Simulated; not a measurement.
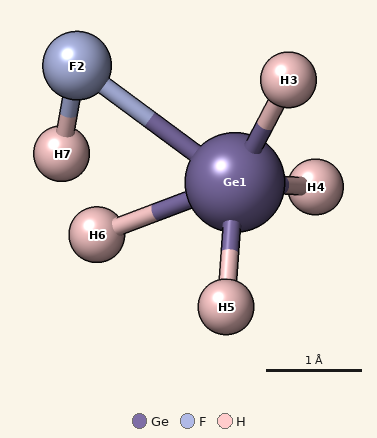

Figure 1. The input geometry (ball-and-stick view, seen at a tilt; atoms are numbered from 1 in the order of the input). Sticks mark near contacts. Bond lengths as drawn: F–Ge 2.07 Å, F–H 1.14 Å and Ge–H 1.53 to 1.85 Å.

**GeH5F: molecular dynamics (part 1 of 4)**

- system: GeH5F
- method: RHF/def2-SVP

It belongs to a series of runs on one base structure; here: dynamics from the highest image of the converged band. Figures and captions count atoms from 1; the log counts them from 0 in places.

## The input
```yaml
crystal:
  periodic: [false, false, false]
  atoms:
    - { symbol: Ge, position_ang: [-0.120181, -0.000525, -0.085605] }
    - { symbol: F, position_ang: [-0.263067, 0.001804, 1.976619] }
    - { symbol: H, position_ang: [1.382111, -0.000564, 0.2035] }
    - { symbol: H, position_ang: [-0.477045, 1.290823, -0.816637] }
    - { symbol: H, position_ang: [-0.475954, -1.291646, -0.817738] }
    - { symbol: H, position_ang: [-1.82245, -0.000784, 0.645178] }
    - { symbol: H, position_ang: [-1.293215, 0.000891, 1.488083] }
basis:
  gaussian: { orbitals: def2-SVP }
hamiltonian:
  xc: hf
md:
  timestep: 0.5
  n_steps: 200
  ensemble: nve
  temperature: 100.0
  initial_velocities: maxwell_boltzmann
  seed: 2323
```

Run as:
```bash
dft run input.yaml --threads 1 --pin off --max-ram 2048MiB --backend cpu --events-out ev --progress --plain --runs-dir out
```

## What the program printed
```
Engine: dft, aarch64-unknown-linux-gnu
Functional definition: HF
  exchange = exact_x
  correlation = 0
758 factors; integrals over basis functions are off by at most 4.2e-4 eV
mean field evaluation 1: about -59244.6816 eV, gradient 2.6e1 eV
mean field evaluation 2: about -59244.7045 eV, gradient 2.6e1 eV
mean field evaluation 4: about -59246.2357 eV, gradient 1.8e0 eV
mean field evaluation 8: about -59246.2540 eV, gradient 1.2e-1 eV
mean field -59246.25408863 eV, -2177.2596792037 hartree, gradient 2.8e-5 eV, S^2 0.000000; 0 other end points of the search recorded, 0 dependent functions left out
the calculation of the forces begins
reference -59246.25408863 eV, -2177.2596792037 hartree; 23, 23 occupied and 48, 48 virtual orbitals, 758 factors
md step     0: t =     0.00 fs  T =   100.0 K  F+E_penalty+E_count = -59246.25408863 eV  E_kin = 0.064630 eV  conserved = -59246.18945863 eV  (33 SCF iters)
these checks for a lower state are left out or cut short: starts, cluster_reference, orbital_swaps, neighbouring_geometries, increment
758 factors; integrals over basis functions are off by at most 4.2e-4 eV
mean field evaluation 16: about -59246.2528 eV, gradient 1.7e-4 eV
mean field -59246.25277973 eV, -2177.2596311026 hartree, gradient 3.3e-5 eV, S^2 0.000000; 0 other end points of the search recorded, 0 dependent functions left out
the calculation of the forces begins
reference -59246.25277973 eV, -2177.2596311026 hartree; 23, 23 occupied and 48, 48 virtual orbitals, 758 factors
md step     1: t =     0.50 fs  T =    98.0 K  F+E_penalty+E_count = -59246.25277973 eV  E_kin = 0.063330 eV  conserved = -59246.18944991 eV  (33 SCF iters)
[... from here on the SCF iterations and repeated set-up lines of each step are left out, up to the last step ...]
md step     2: t =     1.00 fs  T =    92.2 K  F+E_penalty+E_count = -59246.24897778 eV  E_kin = 0.059559 eV  conserved = -59246.18941846 eV  (33 SCF iters)
md step     3: t =     1.50 fs  T =    83.3 K  F+E_penalty+E_count = -59246.24319184 eV  E_kin = 0.053823 eV  conserved = -59246.18936836 eV  (34 SCF iters)
md step     4: t =     2.00 fs  T =    72.6 K  F+E_penalty+E_count = -59246.23622161 eV  E_kin = 0.046914 eV  conserved = -59246.18930773 eV  (34 SCF iters)
md step     5: t =     2.50 fs  T =    61.6 K  F+E_penalty+E_count = -59246.22902956 eV  E_kin = 0.039783 eV  conserved = -59246.18924702 eV  (34 SCF iters)
md step     6: t =     3.00 fs  T =    51.6 K  F+E_penalty+E_count = -59246.22257627 eV  E_kin = 0.033379 eV  conserved = -59246.18919688 eV  (34 SCF iters)
md step     7: t =     3.50 fs  T =    44.1 K  F+E_penalty+E_count = -59246.21765467 eV  E_kin = 0.028489 eV  conserved = -59246.18916536 eV  (34 SCF iters)
md step     8: t =     4.00 fs  T =    39.6 K  F+E_penalty+E_count = -59246.21476485 eV  E_kin = 0.025609 eV  conserved = -59246.18915577 eV  (34 SCF iters)
md step     9: t =     4.50 fs  T =    38.5 K  F+E_penalty+E_count = -59246.21406222 eV  E_kin = 0.024896 eV  conserved = -59246.18916588 eV  (34 SCF iters)
md step    10: t =     5.00 fs  T =    40.5 K  F+E_penalty+E_count = -59246.21539169 eV  E_kin = 0.026203 eV  conserved = -59246.18918873 eV  (34 SCF iters)
md step    11: t =     5.50 fs  T =    45.2 K  F+E_penalty+E_count = -59246.21839542 eV  E_kin = 0.029181 eV  conserved = -59246.18921473 eV  (33 SCF iters)
md step    12: t =     6.00 fs  T =    51.7 K  F+E_penalty+E_count = -59246.22266273 eV  E_kin = 0.033428 eV  conserved = -59246.18923437 eV  (34 SCF iters)
md step    13: t =     6.50 fs  T =    59.8 K  F+E_penalty+E_count = -59246.22788148 eV  E_kin = 0.038641 eV  conserved = -59246.18924039 eV  (33 SCF iters)
md step    14: t =     7.00 fs  T =    69.2 K  F+E_penalty+E_count = -59246.23395639 eV  E_kin = 0.044727 eV  conserved = -59246.18922961 eV  (33 SCF iters)
md step    15: t =     7.50 fs  T =    80.2 K  F+E_penalty+E_count = -59246.24106805 eV  E_kin = 0.051864 eV  conserved = -59246.18920359 eV  (33 SCF iters)
md step    16: t =     8.00 fs  T =    93.6 K  F+E_penalty+E_count = -59246.24966012 eV  E_kin = 0.060491 eV  conserved = -59246.18916938 eV  (33 SCF iters)
md step    17: t =     8.50 fs  T =   110.2 K  F+E_penalty+E_count = -59246.26034593 eV  E_kin = 0.071206 eV  conserved = -59246.18914043 eV  (33 SCF iters)
md step    18: t =     9.00 fs  T =   130.9 K  F+E_penalty+E_count = -59246.27372636 eV  E_kin = 0.084591 eV  conserved = -59246.18913575 eV  (33 SCF iters)
md step    19: t =     9.50 fs  T =   156.2 K  F+E_penalty+E_count = -59246.29012337 eV  E_kin = 0.100944 eV  conserved = -59246.18917968 eV  (34 SCF iters)
md step    20: t =    10.00 fs  T =   185.6 K  F+E_penalty+E_count = -59246.30925845 eV  E_kin = 0.119966 eV  conserved = -59246.18929284 eV  (33 SCF iters)
md step    21: t =    10.50 fs  T =   217.4 K  F+E_penalty+E_count = -59246.33000696 eV  E_kin = 0.140534 eV  conserved = -59246.18947325 eV  (30 SCF iters)
md step    22: t =    11.00 fs  T =   248.9 K  F+E_penalty+E_count = -59246.35051177 eV  E_kin = 0.160846 eV  conserved = -59246.18966573 eV  (30 SCF iters)
md step    23: t =    11.50 fs  T =   277.5 K  F+E_penalty+E_count = -59246.36906851 eV  E_kin = 0.179325 eV  conserved = -59246.18974386 eV  (31 SCF iters)
md step    24: t =    12.00 fs  T =   303.9 K  F+E_penalty+E_count = -59246.38594912 eV  E_kin = 0.196389 eV  conserved = -59246.18956039 eV  (30 SCF iters)
md step    25: t =    12.50 fs  T =   334.5 K  F+E_penalty+E_count = -59246.40530349 eV  E_kin = 0.216197 eV  conserved = -59246.18910605 eV  (30 SCF iters)
md step    26: t =    13.00 fs  T =   380.9 K  F+E_penalty+E_count = -59246.43485708 eV  E_kin = 0.246194 eV  conserved = -59246.18866286 eV  (30 SCF iters)
md step    27: t =    13.50 fs  T =   453.1 K  F+E_penalty+E_count = -59246.48150177 eV  E_kin = 0.292825 eV  conserved = -59246.18867722 eV  (30 SCF iters)
md step    28: t =    14.00 fs  T =   550.2 K  F+E_penalty+E_count = -59246.54490925 eV  E_kin = 0.355584 eV  conserved = -59246.18932486 eV  (32 SCF iters)
md step    29: t =    14.50 fs  T =   657.6 K  F+E_penalty+E_count = -59246.61525336 eV  E_kin = 0.424985 eV  conserved = -59246.19026868 eV  (30 SCF iters)
md step    30: t =    15.00 fs  T =   753.9 K  F+E_penalty+E_count = -59246.67823956 eV  E_kin = 0.487277 eV  conserved = -59246.19096303 eV  (30 SCF iters)
md step    31: t =    15.50 fs  T =   823.3 K  F+E_penalty+E_count = -59246.72322097 eV  E_kin = 0.532120 eV  conserved = -59246.19110087 eV  (30 SCF iters)
md step    32: t =    16.00 fs  T =   862.3 K  F+E_penalty+E_count = -59246.74802560 eV  E_kin = 0.557299 eV  conserved = -59246.19072672 eV  (30 SCF iters)
md step    33: t =    16.50 fs  T =   879.6 K  F+E_penalty+E_count = -59246.75855646 eV  E_kin = 0.568481 eV  conserved = -59246.19007585 eV  (30 SCF iters)
md step    34: t =    17.00 fs  T =   891.0 K  F+E_penalty+E_count = -59246.76527976 eV  E_kin = 0.575875 eV  conserved = -59246.18940497 eV  (30 SCF iters)
md step    35: t =    17.50 fs  T =   913.2 K  F+E_penalty+E_count = -59246.77912218 eV  E_kin = 0.590194 eV  conserved = -59246.18892817 eV  (30 SCF iters)
md step    36: t =    18.00 fs  T =   958.0 K  F+E_penalty+E_count = -59246.80796527 eV  E_kin = 0.619161 eV  conserved = -59246.18880392 eV  (30 SCF iters)
md step    37: t =    18.50 fs  T =  1028.9 K  F+E_penalty+E_count = -59246.85408030 eV  E_kin = 0.664965 eV  conserved = -59246.18911495 eV  (30 SCF iters)
md step    38: t =    19.00 fs  T =  1118.9 K  F+E_penalty+E_count = -59246.91292586 eV  E_kin = 0.723127 eV  conserved = -59246.18979878 eV  (30 SCF iters)
md step    39: t =    19.50 fs  T =  1212.8 K  F+E_penalty+E_count = -59246.97439270 eV  E_kin = 0.783848 eV  conserved = -59246.19054487 eV  (30 SCF iters)
md step    40: t =    20.00 fs  T =  1295.1 K  F+E_penalty+E_count = -59247.02785168 eV  E_kin = 0.837050 eV  conserved = -59246.19080144 eV  (30 SCF iters)
md step    41: t =    20.50 fs  T =  1361.9 K  F+E_penalty+E_count = -59247.07038113 eV  E_kin = 0.880227 eV  conserved = -59246.19015399 eV  (29 SCF iters)
md step    42: t =    21.00 fs  T =  1428.4 K  F+E_penalty+E_count = -59247.11217324 eV  E_kin = 0.923164 eV  conserved = -59246.18900893 eV  (31 SCF iters)
md step    43: t =    21.50 fs  T =  1518.2 K  F+E_penalty+E_count = -59247.16982493 eV  E_kin = 0.981220 eV  conserved = -59246.18860514 eV  (29 SCF iters)
md step    44: t =    22.00 fs  T =  1638.6 K  F+E_penalty+E_count = -59247.24867850 eV  E_kin = 1.059034 eV  conserved = -59246.18964461 eV  (29 SCF iters)
md step    45: t =    22.50 fs  T =  1767.0 K  F+E_penalty+E_count = -59247.33330569 eV  E_kin = 1.142019 eV  conserved = -59246.19128713 eV  (29 SCF iters)
md step    46: t =    23.00 fs  T =  1867.7 K  F+E_penalty+E_count = -59247.39932003 eV  E_kin = 1.207119 eV  conserved = -59246.19220125 eV  (29 SCF iters)
md step    47: t =    23.50 fs  T =  1919.6 K  F+E_penalty+E_count = -59247.43258371 eV  E_kin = 1.240638 eV  conserved = -59246.19194586 eV  (30 SCF iters)
md step    48: t =    24.00 fs  T =  1927.1 K  F+E_penalty+E_count = -59247.43646336 eV  E_kin = 1.245508 eV  conserved = -59246.19095575 eV  (29 SCF iters)
md step    49: t =    24.50 fs  T =  1912.7 K  F+E_penalty+E_count = -59247.42602026 eV  E_kin = 1.236166 eV  conserved = -59246.18985376 eV  (30 SCF iters)
md step    50: t =    25.00 fs  T =  1902.3 K  F+E_penalty+E_count = -59247.41854026 eV  E_kin = 1.229476 eV  conserved = -59246.18906412 eV  (30 SCF iters)
md step    51: t =    25.50 fs  T =  1915.2 K  F+E_penalty+E_count = -59247.42658555 eV  E_kin = 1.237798 eV  conserved = -59246.18878782 eV  (29 SCF iters)
md step    52: t =    26.00 fs  T =  1958.0 K  F+E_penalty+E_count = -59247.45450943 eV  E_kin = 1.265438 eV  conserved = -59246.18907154 eV  (29 SCF iters)
md step    53: t =    26.50 fs  T =  2023.5 K  F+E_penalty+E_count = -59247.49763209 eV  E_kin = 1.307808 eV  conserved = -59246.18982374 eV  (29 SCF iters)
md step    54: t =    27.00 fs  T =  2093.8 K  F+E_penalty+E_count = -59247.54393839 eV  E_kin = 1.353201 eV  conserved = -59246.19073694 eV  (29 SCF iters)
md step    55: t =    27.50 fs  T =  2147.6 K  F+E_penalty+E_count = -59247.57925506 eV  E_kin = 1.388015 eV  conserved = -59246.19124042 eV  (29 SCF iters)
md step    56: t =    28.00 fs  T =  2174.5 K  F+E_penalty+E_count = -59247.59614284 eV  E_kin = 1.405397 eV  conserved = -59246.19074540 eV  (29 SCF iters)
md step    57: t =    28.50 fs  T =  2186.1 K  F+E_penalty+E_count = -59247.60221043 eV  E_kin = 1.412862 eV  conserved = -59246.18934861 eV  (29 SCF iters)
md step    58: t =    29.00 fs  T =  2211.8 K  F+E_penalty+E_count = -59247.61777722 eV  E_kin = 1.429517 eV  conserved = -59246.18826063 eV  (29 SCF iters)
md step    59: t =    29.50 fs  T =  2273.7 K  F+E_penalty+E_count = -59247.65819178 eV  E_kin = 1.469471 eV  conserved = -59246.18872083 eV  (29 SCF iters)
md step    60: t =    30.00 fs  T =  2361.6 K  F+E_penalty+E_count = -59247.71668866 eV  E_kin = 1.526306 eV  conserved = -59246.19038312 eV  (29 SCF iters)
md step    61: t =    30.50 fs  T =  2440.8 K  F+E_penalty+E_count = -59247.76923571 eV  E_kin = 1.577473 eV  conserved = -59246.19176304 eV  (30 SCF iters)
md step    62: t =    31.00 fs  T =  2481.0 K  F+E_penalty+E_count = -59247.79545390 eV  E_kin = 1.603466 eV  conserved = -59246.19198741 eV  (29 SCF iters)
md step    63: t =    31.50 fs  T =  2476.6 K  F+E_penalty+E_count = -59247.79192708 eV  E_kin = 1.600659 eV  conserved = -59246.19126853 eV  (30 SCF iters)
md step    64: t =    32.00 fs  T =  2444.3 K  F+E_penalty+E_count = -59247.76994051 eV  E_kin = 1.579719 eV  conserved = -59246.19022159 eV  (31 SCF iters)
md step    65: t =    32.50 fs  T =  2409.2 K  F+E_penalty+E_count = -59247.74638012 eV  E_kin = 1.557062 eV  conserved = -59246.18931777 eV  (30 SCF iters)
md step    66: t =    33.00 fs  T =  2394.1 K  F+E_penalty+E_count = -59247.73607929 eV  E_kin = 1.547277 eV  conserved = -59246.18880180 eV  (30 SCF iters)
md step    67: t =    33.50 fs  T =  2411.8 K  F+E_penalty+E_count = -59247.74753759 eV  E_kin = 1.558754 eV  conserved = -59246.18878341 eV  (30 SCF iters)
md step    68: t =    34.00 fs  T =  2462.8 K  F+E_penalty+E_count = -59247.78100396 eV  E_kin = 1.591727 eV  conserved = -59246.18927678 eV  (30 SCF iters)
md step    69: t =    34.50 fs  T =  2535.0 K  F+E_penalty+E_count = -59247.82847511 eV  E_kin = 1.638363 eV  conserved = -59246.19011176 eV  (30 SCF iters)
md step    70: t =    35.00 fs  T =  2608.7 K  F+E_penalty+E_count = -59247.87682469 eV  E_kin = 1.686013 eV  conserved = -59246.19081177 eV  (29 SCF iters)
md step    71: t =    35.50 fs  T =  2668.6 K  F+E_penalty+E_count = -59247.91542583 eV  E_kin = 1.724699 eV  conserved = -59246.19072694 eV  (29 SCF iters)
md step    72: t =    36.00 fs  T =  2716.8 K  F+E_penalty+E_count = -59247.94555947 eV  E_kin = 1.755861 eV  conserved = -59246.18969864 eV  (29 SCF iters)
md step    73: t =    36.50 fs  T =  2774.5 K  F+E_penalty+E_count = -59247.98183300 eV  E_kin = 1.793131 eV  conserved = -59246.18870188 eV  (29 SCF iters)
md step    74: t =    37.00 fs  T =  2860.4 K  F+E_penalty+E_count = -59248.03775516 eV  E_kin = 1.848702 eV  conserved = -59246.18905285 eV  (29 SCF iters)
md step    75: t =    37.50 fs  T =  2966.0 K  F+E_penalty+E_count = -59248.10755134 eV  E_kin = 1.916898 eV  conserved = -59246.19065301 eV  (28 SCF iters)
md step    76: t =    38.00 fs  T =  3057.0 K  F+E_penalty+E_count = -59248.16775375 eV  E_kin = 1.975720 eV  conserved = -59246.19203335 eV  (22 SCF iters)
md step    77: t =    38.50 fs  T =  3103.1 K  F+E_penalty+E_count = -59248.19773441 eV  E_kin = 2.005557 eV  conserved = -59246.19217785 eV  (21 SCF iters)
md step    78: t =    39.00 fs  T =  3100.1 K  F+E_penalty+E_count = -59248.19488334 eV  E_kin = 2.003620 eV  conserved = -59246.19126322 eV  (21 SCF iters)
md step    79: t =    39.50 fs  T =  3068.1 K  F+E_penalty+E_count = -59248.17293170 eV  E_kin = 1.982930 eV  conserved = -59246.19000197 eV  (21 SCF iters)
md step    80: t =    40.00 fs  T =  3036.6 K  F+E_penalty+E_count = -59248.15155237 eV  E_kin = 1.962549 eV  conserved = -59246.18900317 eV  (21 SCF iters)
md step    81: t =    40.50 fs  T =  3030.1 K  F+E_penalty+E_count = -59248.14691325 eV  E_kin = 1.958386 eV  conserved = -59246.18852773 eV  (21 SCF iters)
md step    82: t =    41.00 fs  T =  3060.4 K  F+E_penalty+E_count = -59248.16662247 eV  E_kin = 1.977933 eV  conserved = -59246.18868935 eV  (20 SCF iters)
md step    83: t =    41.50 fs  T =  3123.2 K  F+E_penalty+E_count = -59248.20796030 eV  E_kin = 2.018533 eV  conserved = -59246.18942762 eV  (21 SCF iters)
md step    84: t =    42.00 fs  T =  3200.6 K  F+E_penalty+E_count = -59248.25902678 eV  E_kin = 2.068551 eV  conserved = -59246.19047532 eV  (21 SCF iters)
md step    85: t =    42.50 fs  T =  3267.9 K  F+E_penalty+E_count = -59248.30334169 eV  E_kin = 2.112063 eV  conserved = -59246.19127827 eV  (21 SCF iters)
md step    86: t =    43.00 fs  T =  3307.3 K  F+E_penalty+E_count = -59248.32865180 eV  E_kin = 2.137536 eV  conserved = -59246.19111536 eV  (21 SCF iters)
md step    87: t =    43.50 fs  T =  3322.4 K  F+E_penalty+E_count = -59248.33715987 eV  E_kin = 2.147285 eV  conserved = -59246.18987516 eV  (20 SCF iters)
md step    88: t =    44.00 fs  T =  3339.5 K  F+E_penalty+E_count = -59248.34689529 eV  E_kin = 2.158329 eV  conserved = -59246.18856673 eV  (20 SCF iters)
md step    89: t =    44.50 fs  T =  3384.9 K  F+E_penalty+E_count = -59248.37631778 eV  E_kin = 2.187629 eV  conserved = -59246.18868844 eV  (21 SCF iters)
md step    90: t =    45.00 fs  T =  3455.2 K  F+E_penalty+E_count = -59248.42340544 eV  E_kin = 2.233106 eV  conserved = -59246.19029916 eV  (28 SCF iters)
md step    91: t =    45.50 fs  T =  3517.0 K  F+E_penalty+E_count = -59248.46493769 eV  E_kin = 2.273038 eV  conserved = -59246.19189920 eV  (22 SCF iters)
md step    92: t =    46.00 fs  T =  3535.7 K  F+E_penalty+E_count = -59248.47742617 eV  E_kin = 2.285114 eV  conserved = -59246.19231171 eV  (22 SCF iters)
md step    93: t =    46.50 fs  T =  3501.5 K  F+E_penalty+E_count = -59248.45459529 eV  E_kin = 2.263010 eV  conserved = -59246.19158514 eV  (21 SCF iters)
md step    94: t =    47.00 fs  T =  3430.7 K  F+E_penalty+E_count = -59248.40766751 eV  E_kin = 2.217290 eV  conserved = -59246.19037756 eV  (22 SCF iters)
md step    95: t =    47.50 fs  T =  3352.2 K  F+E_penalty+E_count = -59248.35582277 eV  E_kin = 2.166552 eV  conserved = -59246.18927097 eV  (22 SCF iters)
md step    96: t =    48.00 fs  T =  3293.1 K  F+E_penalty+E_count = -59248.31691441 eV  E_kin = 2.128313 eV  conserved = -59246.18860153 eV  (21 SCF iters)
md step    97: t =    48.50 fs  T =  3269.7 K  F+E_penalty+E_count = -59248.30174720 eV  E_kin = 2.113216 eV  conserved = -59246.18853149 eV  (21 SCF iters)
md step    98: t =    49.00 fs  T =  3283.7 K  F+E_penalty+E_count = -59248.31131933 eV  E_kin = 2.122232 eV  conserved = -59246.18908730 eV  (21 SCF iters)
md step    99: t =    49.50 fs  T =  3321.3 K  F+E_penalty+E_count = -59248.33662263 eV  E_kin = 2.146549 eV  conserved = -59246.19007368 eV  (21 SCF iters)
md step   100: t =    50.00 fs  T =  3359.5 K  F+E_penalty+E_count = -59248.36217067 eV  E_kin = 2.171213 eV  conserved = -59246.19095757 eV  (21 SCF iters)
md step   101: t =    50.50 fs  T =  3378.5 K  F+E_penalty+E_count = -59248.37454194 eV  E_kin = 2.183542 eV  conserved = -59246.19100006 eV  (21 SCF iters)
md step   102: t =    51.00 fs  T =  3378.1 K  F+E_penalty+E_count = -59248.37319050 eV  E_kin = 2.183250 eV  conserved = -59246.18994008 eV  (21 SCF iters)
md step   103: t =    51.50 fs  T =  3380.2 K  F+E_penalty+E_count = -59248.37334875 eV  E_kin = 2.184618 eV  conserved = -59246.18873028 eV  (21 SCF iters)
md step   104: t =    52.00 fs  T =  3408.6 K  F+E_penalty+E_count = -59248.39178770 eV  E_kin = 2.202953 eV  conserved = -59246.18883490 eV  (21 SCF iters)
md step   105: t =    52.50 fs  T =  3459.9 K  F+E_penalty+E_count = -59248.42648511 eV  E_kin = 2.236161 eV  conserved = -59246.19032391 eV  (21 SCF iters)
md step   106: t =    53.00 fs  T =  3503.1 K  F+E_penalty+E_count = -59248.45576136 eV  E_kin = 2.264027 eV  conserved = -59246.19173395 eV  (29 SCF iters)
md step   107: t =    53.50 fs  T =  3507.3 K  F+E_penalty+E_count = -59248.45868375 eV  E_kin = 2.266742 eV  conserved = -59246.19194128 eV  (30 SCF iters)
```

Cost: the run behind this (7 atoms in its input) took 3 min (wall time) on one thread of Arm Neoverse V1, with a peak memory of 0.12 GiB. The host was shared, and the program was a development build.
